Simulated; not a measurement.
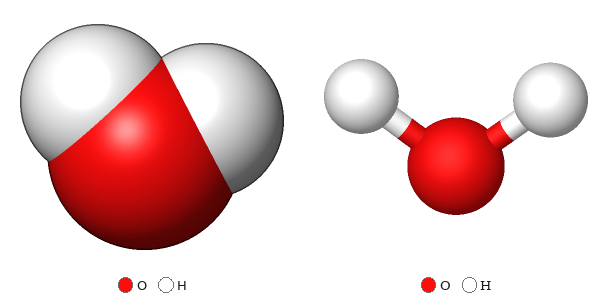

Both panels show the same species.

The geometry was computed by an optimisation with PBE0-D4/def2-TZVP.

Question: Count the atoms of each element.

Answer: H2O, 3 atoms: 2 hydrogen and 1 oxygen.

Question: Give the symmetry (Schoenflies symbol).

Answer: C2v.

Question: How many bonds of each kind are drawn?

Answer: 2 O–H. Sticks follow a distance rule.

The parts below concern this one geometry. Atoms keep their numbers from picture to picture.

### Geometry

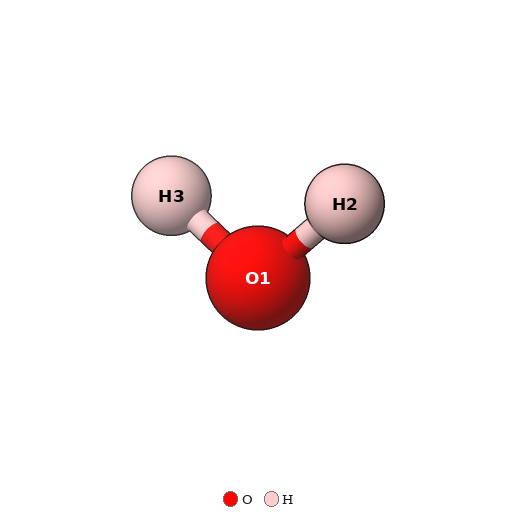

Atoms carry their numbers in the input.

Question: What is the geometry at O1?

Answer: O1 has 2 neighbours (H2 at 0.96, H3 at 0.96 Å); the arrangement is bent.

### Dipole moment

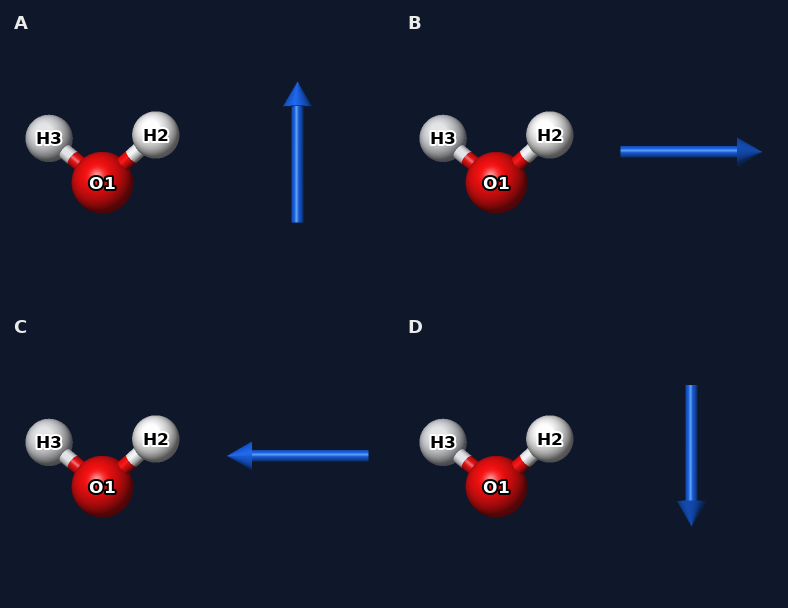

The same molecule four times, each with an arrow. Level of theory: RKS PBE0-D4/def2-TZVP.

Question: Which arrow points along the dipole moment, from the negative to the positive end?

Answer: A. The dipole moment is 2.07 D; it points from the side of O1 to the side of H2, H3 (the outermost atoms at the two ends).

### Electronic properties

Properties computed with RKS PBE0-D4/def2-TZVPP.

Question: Estimate the HOMO energy (Kohn–Sham orbital).

Answer: −8.90 eV.

Question: What is the LUMO energy (Kohn–Sham orbital)?

Answer: 0.85 eV.

### Charges

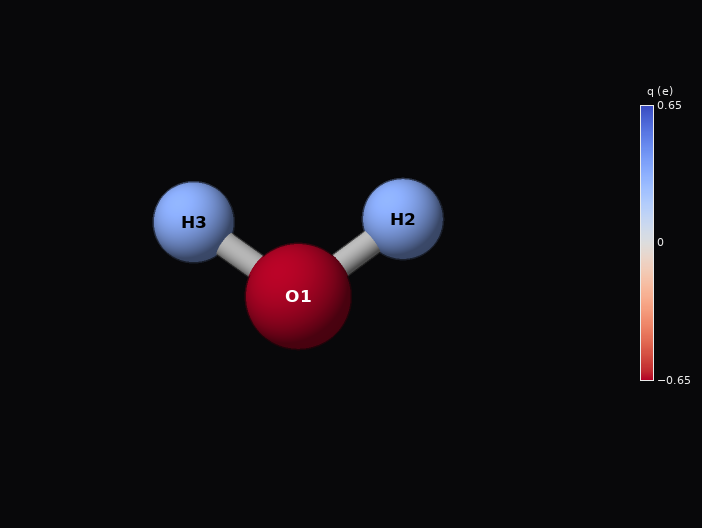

Atoms are coloured by their Mulliken charges. Properties computed with RKS PBE0-D4/def2-TZVP.

List the Mulliken charges.

| atom | value (e) |
| --- | --- |
| O1 | −0.65 |
| H2 | 0.32 |
| H3 | 0.32 |

Mulliken values depend strongly on the basis set and can even reverse the polarity of a bond.

Wall time of the runs with 3 atoms in the input: PBE0-D4/def2-TZVPP, 0.15 s; PBE0-D4/def2-TZVP relaxation, 0.6 s; PBE0-D4/def2-TZVP vibrational analysis, 0.6 s. They ran on 4 threads of Arm Neoverse V2. Launch command: `dft run in.yaml --threads 4 --pin off --events-out ev --progress --plain --max-ram 9574MiB`. This isn't a like-for-like benchmark. The hosts were shared, so the times are rough. The program was a development build.
